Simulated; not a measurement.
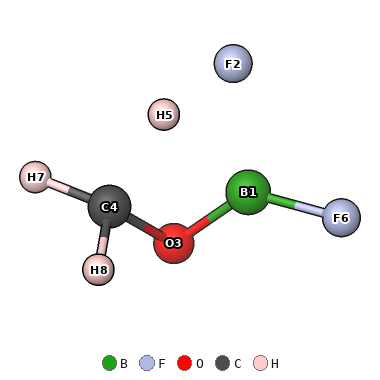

The system is the reacting system CH3BF2O; the picture shows the reference structure. The first coordinate is: distance F2–H5 (bond that forms); the second: distance C4–H5 (bond that breaks). Relaxed at each point: all other coordinates. The scan uses a 10 × 10 grid. Points are written as (first, second). All energies are given in kJ/mol relative to a guessed transition structure relaxed with its forming and breaking bonds held. The reference is spin-restricted, so regions where a bond is pulled apart into radicals lie too high. Level of theory: RKS r2SCAN0-D4/def2-SVP.

Its coordinates:

```json
{"atom": "B", "x (Å)": "-0.5661", "y (Å)": "-0.7744", "z (Å)": "0.2671"}
{"atom": "F", "x (Å)": "0.1306", "y (Å)": "-0.2633", "z (Å)": "1.7068"}
{"atom": "O", "x (Å)": "0.1974", "y (Å)": "-0.8914", "z (Å)": "-0.7918"}
{"atom": "C", "x (Å)": "0.4312", "y (Å)": "0.5600", "z (Å)": "-0.5687"}
{"atom": "H", "x (Å)": "0.2674", "y (Å)": "0.5528", "z (Å)": "0.8120"}
{"atom": "F", "x (Å)": "-1.7995", "y (Å)": "-1.0904", "z (Å)": "0.5111"}
{"atom": "H", "x (Å)": "1.5021", "y (Å)": "0.7574", "z (Å)": "-0.6654"}
{"atom": "H", "x (Å)": "-0.1629", "y (Å)": "1.1493", "z (Å)": "-1.2711"}
```

Range: distance F2–H5 (bond that forms) from 0.819 to 2.319 Å; distance C4–H5 (bond that breaks) from 0.963 to 2.763 Å.

Predict the map.

The lowest grid point is at (2.319 Å, 1.078 Å), −375 kJ/mol from a guessed transition structure relaxed with its forming and breaking bonds held. It lies at the edge of the scanned range, so the true minimum may lie outside. The highest grid point, (0.819 Å, 0.963 Å), lies 1030 kJ/mol above the lowest.

| second ↓, first → | 0.819 | 0.915 | 1.048 | 1.199 | 1.363 | 1.538 | 1.723 | 1.915 | 2.114 | 2.319 |
| --- | --- | --- | --- | --- | --- | --- | --- | --- | --- | --- |
| 2.763 | 299 | 248 | 255 | 273 | 265 | 240 | 213 | 191 | 174 | 159 |
| 2.517 | 277 | 219 | 213 | 220 | 210 | 186 | 161 | 139 | 123 | 113 |
| 2.278 | 251 | 184 | 164 | 161 | 147 | 123 | 98 | 77 | 62 | 53 |
| 2.047 | 225 | 147 | 112 | 95 | 75 | 49 | 24 | 4 | −10 | −18 |
| 1.826 | 205 | 113 | 58 | 26 | −4 | −34 | −60 | −79 | −92 | −99 |
| 1.616 | 199 | 88 | 8 | −44 | −87 | −123 | −151 | −171 | −183 | −189 |
| 1.419 | 223 | 84 | −27 | −106 | −165 | −209 | −241 | −261 | −273 | −278 |
| 1.238 | 298 | 122 | −31 | −142 | −220 | −275 | −312 | −333 | −345 | −350 |
| 1.078 | 451 | 226 | 22 | −125 | −226 | −293 | −334 | −358 | −371 | −375 |
| 0.963 | 655 | 382 | 129 | −51 | −171 | −248 | −294 | −320 | −333 | −338 |

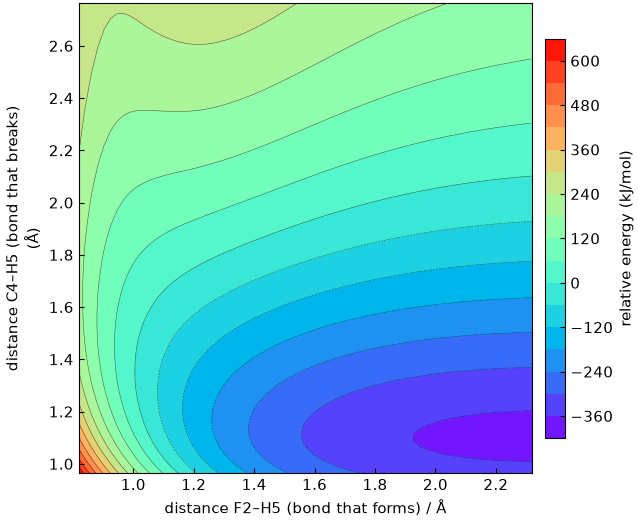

Drawn: filled contours. Between grid points the surface is interpolated.

Each point was launched as `dft run input.yaml --threads 1 --pin off --max-ram 2560MiB --backend cpu --events-out ev --progress --plain --runs-dir out`. The whole map (100 points run) took 19 min on 1 thread of Intel(R) Xeon(R) 6975P-C (Granite Rapids) (shared host).
